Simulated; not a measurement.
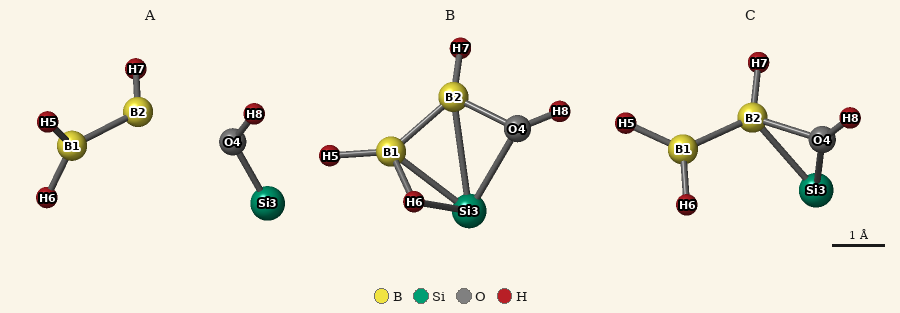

3 geometries from one relaxation of B$_{2}$SiH$_{4}$O, in shuffled order. The picture is a ball-and-stick view, seen at a tilt.

It is one of the separated reactants of a reaction.

These are results of RKS PBE-D4/def2-SVP, not measurements. (force threshold 0.03 eV/Å; at most 250 steps)

Order the frames from highest to lowest energy.

A, C, B. They are steps 0, 9, 23, at +5.107 eV, +1.576 eV relative to the last. After 23 geometry steps the energy has fallen by 5.107 eV. The largest force component goes from 7.8 to 0.019 eV/Å. The largest move after the best rigid fit is that of Si3, 1.93 Å. By element the largest moves are Si 1.93 Å, H 1.67 Å, B 0.54 Å, O 0.51 Å. Near-neighbour distances that change, for instance: Si3–H6 4.332 → 1.731 Å, B1–Si3 4.067 → 1.993 Å, B2–Si3 3.099 → 2.272 Å, B2–O4 2.005 → 1.480 Å. New bonds form: B1–Si3 (4.07 → 1.99 Å), B2–O4 (2.01 → 1.48 Å), B2–Si3 (3.10 → 2.27 Å), Si3–H6 (4.33 → 1.73 Å). Bond angles that change, for instance: B2–B1–H5 121.7° → 140.0°, B2–B1–H6 121.3° → 107.5°, B1–B2–H7 124.9° → 132.0°. Groups turn about B1–B2 by about 70°.

Run time: the run behind this (8 atoms in its input) took 22 s (wall time) on 2 threads of Intel Xeon Platinum 8488C. Command: `dft run in.yaml --threads 2 --pin off --events-out ev --progress --plain --max-ram 4352MiB`. The host was shared, and the program was a development build.
